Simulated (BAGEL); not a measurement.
# C3H4N (SMILES C=[C]N=C): UHF/3-21G (density fitting with qzvpp-jkfit)

Aim: the vertical electron affinity of C3H4N at UHF/3-21G (density fitting with qzvpp-jkfit), from 2 runs. 

The calculation is run with BAGEL 1.2.2.

1 further run of the same task is left out (set aside as unsound or not needed).

### 1 Starting point

The species is C3H4N (8 atoms), meant as a doublet with charge 0. SMILES: `C=[C]N=C`. Geometry: relaxed at GFN2-xTB.

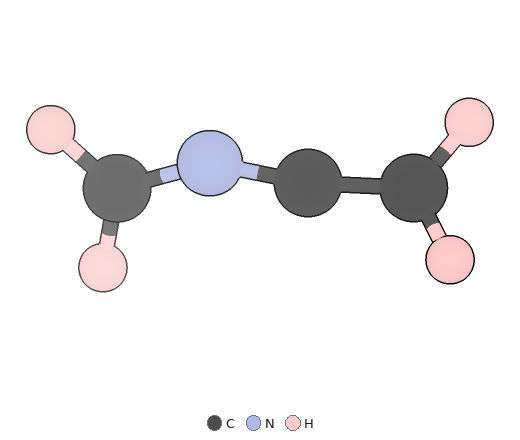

Viewed from a chosen angle; carbon dark grey, nitrogen light blue, hydrogen pink.

### 2 The energy at UHF/3-21G (density fitting with qzvpp-jkfit)

input.json reads:

```json
{ "bagel": [

{
  "title": "molecule",
  "basis": "3-21g",
  "df_basis": "qzvpp-jkfit",
  "angstrom": true,
  "geometry": [
    { "atom": "C", "xyz": [      -0.778330,       1.673740,       0.180220 ] },
    { "atom": "C", "xyz": [      -0.148190,       0.535730,       0.076800 ] },
    { "atom": "N", "xyz": [       0.587260,      -0.434030,       0.105650 ] },
    { "atom": "C", "xyz": [       0.750530,      -1.689640,      -0.177580 ] },
    { "atom": "H", "xyz": [      -1.051710,       2.085680,       1.137680 ] },
    { "atom": "H", "xyz": [      -1.082710,       2.225250,      -0.693690 ] },
    { "atom": "H", "xyz": [       0.145860,      -2.199330,      -0.912050 ] },
    { "atom": "H", "xyz": [       1.577290,      -2.197400,       0.282970 ] }
  ]
},

{ "title": "uhf", "nopen": 1 },

{ "title": "print", "file": "orbitals.molden", "orbitals": true }

]}
```

The run is started by

```console
BAGEL_NUM_THREADS=1 BAGEL input.json > input.out
```

Log:

```text
* using 1 threads per process

  ===============================================================
  ===============================================================

  *** Geometry ***

  { "atom" : "C", "xyz" : [     -1.470831,      3.162910,      0.340566 ] },
  { "atom" : "C", "xyz" : [     -0.280039,      1.012383,      0.145131 ] },
  { "atom" : "N", "xyz" : [      1.109761,     -0.820198,      0.199650 ] },
  { "atom" : "C", "xyz" : [      1.418296,     -3.192957,     -0.335578 ] },
  { "atom" : "H", "xyz" : [     -1.987444,      3.941364,      2.149904 ] },
  { "atom" : "H", "xyz" : [     -2.046025,      4.205113,     -1.310884 ] },
  { "atom" : "H", "xyz" : [      0.275635,     -4.156131,     -1.723525 ] },
  { "atom" : "H", "xyz" : [      2.980646,     -4.152484,      0.534736 ] },

  Number of auxiliary basis functions:      374

  Since a DF basis is specified, we compute 2- and 3-index integrals:
    o Being stored without compression. Storage requirement is 0.006 GB

  Number of basis functions:       44
  Number of electrons      :       29

    * METHOD: MOLECULE                             0.08

  *** Open-shell HF ***

  === Nuclear Repulsion ===
    98.5975716833

      * DIIS with orbital gradients will be used.

  === UHF iteration (3-21g) ===
      0       -169.23817596          0.03822814           0.03
      1       -169.30442091          0.01466289           0.03
      2       -169.31458017          0.00849760           0.03
      3       -169.31814733          0.00187044           0.03
      4       -169.31987460          0.00103328           0.03
      5       -169.32058152          0.00056386           0.03
      6       -169.32125072          0.00029984           0.03
      7       -169.32143836          0.00022639           0.03
      8       -169.32157859          0.00016901           0.03
      9       -169.32169684          0.00007633           0.03
[... 20 lines of this table left out ...]
     30       -169.32177394          0.00000003           0.03
     31       -169.32177394          0.00000002           0.03
     32       -169.32177394          0.00000001           0.03
     33       -169.32177394          0.00000001           0.03
    * SCF iteration converged.

    * S^2 (UHF) is 0.8671

    * Permanent dipole moment:
           (    0.148110,     0.533166,     0.186187) a.u.

    * METHOD: UHF                                  1.10

    * METHOD: PRINT                                0.00

  ===============================================================
```

Run time: 1.4 s. Hardware: 1 thread of Arm Neoverse V2, shared host; peak memory 0.081 GiB.

### 3 The singlet anion

job.json reads:

```json
{ "bagel" : [

{
  "title" : "molecule",
  "basis" : "3-21g",
  "df_basis" : "qzvpp-jkfit",
  "angstrom" : true,
  "geometry" : [
    { "atom" : "C", "xyz" : [   -0.778330,    1.673740,    0.180220 ] },
    { "atom" : "C", "xyz" : [   -0.148190,    0.535730,    0.076800 ] },
    { "atom" : "N", "xyz" : [    0.587260,   -0.434030,    0.105650 ] },
    { "atom" : "C", "xyz" : [    0.750530,   -1.689640,   -0.177580 ] },
    { "atom" : "H", "xyz" : [   -1.051710,    2.085680,    1.137680 ] },
    { "atom" : "H", "xyz" : [   -1.082710,    2.225250,   -0.693690 ] },
    { "atom" : "H", "xyz" : [    0.145860,   -2.199330,   -0.912050 ] },
    { "atom" : "H", "xyz" : [    1.577290,   -2.197400,    0.282970 ] }
  ]
},
{
  "title" : "hf",
  "charge" : -1
},
{
  "title" : "print",
  "file" : "orbitals.molden",
  "orbitals" : true
}

]}
```

The run is started by

```console
BAGEL_NUM_THREADS=1 BAGEL job.json > job.out
```

Log:

```text
* using 1 threads per process

  ===============================================================
  ===============================================================

  *** Geometry ***

  { "atom" : "C", "xyz" : [     -1.470831,      3.162910,      0.340566 ] },
  { "atom" : "C", "xyz" : [     -0.280039,      1.012383,      0.145131 ] },
  { "atom" : "N", "xyz" : [      1.109761,     -0.820198,      0.199650 ] },
  { "atom" : "C", "xyz" : [      1.418296,     -3.192957,     -0.335578 ] },
  { "atom" : "H", "xyz" : [     -1.987444,      3.941364,      2.149904 ] },
  { "atom" : "H", "xyz" : [     -2.046025,      4.205113,     -1.310884 ] },
  { "atom" : "H", "xyz" : [      0.275635,     -4.156131,     -1.723525 ] },
  { "atom" : "H", "xyz" : [      2.980646,     -4.152484,      0.534736 ] },

  Number of auxiliary basis functions:      374

  Since a DF basis is specified, we compute 2- and 3-index integrals:
    o Being stored without compression. Storage requirement is 0.006 GB

  Number of basis functions:       44
  Number of electrons      :       29

    * METHOD: MOLECULE                             0.08

  *** RHF ***

  === Nuclear Repulsion ===
    98.5975716833

      * DIIS with orbital gradients will be used.

  === RHF iteration (3-21g) ===
      0       -169.14117605          0.02519235           0.02
      1       -169.23680888          0.01162949           0.02
      2       -169.25673754          0.00397291           0.02
      3       -169.25968047          0.00127330           0.02
      4       -169.26018173          0.00042125           0.02
      5       -169.26031999          0.00013985           0.02
      6       -169.26033220          0.00006186           0.02
      7       -169.26033589          0.00003198           0.02
      8       -169.26033699          0.00000818           0.02
      9       -169.26033706          0.00000395           0.02
     10       -169.26033707          0.00000118           0.02
     11       -169.26033707          0.00000053           0.02
     12       -169.26033707          0.00000027           0.01
     13       -169.26033707          0.00000015           0.02
     14       -169.26033707          0.00000007           0.02
     15       -169.26033707          0.00000002           0.02
     16       -169.26033707          0.00000001           0.02
    * SCF iteration converged.

    * Permanent dipole moment:
           (    0.232801,    -0.181785,     0.037056) a.u.

    * METHOD: HF                                   0.32

    * METHOD: PRINT                                0.00

  ===============================================================
```

It took 0.56 s on 1 thread of Arm Neoverse V2, shared host; peak memory 0.081 GiB.

### 4 Results

At UHF/3-21G (density fitting with qzvpp-jkfit):

| quantity | value |
| --- | --- |
| doublet C3H4N: total energy | -169.32177 Eh |
| doublet C3H4N: dipole moment | 1.48 D |
| doublet C3H4N: ⟨S²⟩ | 0.867 |
| singlet anion: total energy | -169.26034 Eh |
| singlet anion: HOMO energy | 0.28 eV |
| singlet anion: LUMO energy | 11.05 eV |
| singlet anion: HOMO–LUMO gap (to an unbound level, set by the basis) | 10.77 eV |
| vertical electron affinity (to the singlet anion) | -1.672 eV |

In words: The anion lies 1.67 eV (39 kcal/mol) above the neutral: the electron isn't bound at this level, and such a value depends on the basis. Without diffuse functions anions come out too high. Hartree–Fock misses the correlation that binds many anions. ⟨S²⟩ (doublet C3H4N) is 0.87 where a pure doublet has 0.75: the reference is spin-contaminated. The HOMO (singlet anion) lies at positive energy, 0.28 eV: the electron is unbound at this level or held by a compact basis; values depend on the basis.
